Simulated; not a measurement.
# How the atoms sit in InGa₃N₄

InGa₃N₄ (space group Pm, No. 6), with a = 5.274 Å, b = 3.228 Å, c = 5.631 Å and β = 90.1°. This is the relaxed structure, by LDA.

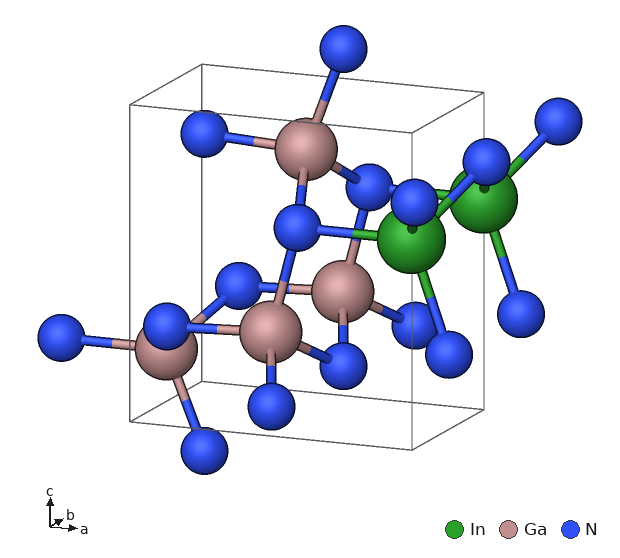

Thin lines mark the conventional cell. Atoms beyond the cell are drawn where they complete the neighbours of those inside.

Each In has four N neighbours, 2.08–2.13 Å away, at the corners of a tetrahedron. Each Ga has four N neighbours, 1.89–1.97 Å away, at the corners of a tetrahedron. The InN₄ tetrahedra share corners with one another. The GaN₄ tetrahedra share corners with one another. Taken together, the bonds run through the whole crystal in three dimensions.

The conventional cell holds 1 formula unit in 95.9 Å³, which makes a density of 6.58 g/cm³. This arrangement was built for the calculation; it isn't taken from a measured crystal.

The run (cell relaxation, LDA, InGa3N4, 8 atoms, k-mesh 8×5×5, cutoff 420 eV) took 67 s on 4 threads of Arm Neoverse V2, shared host.
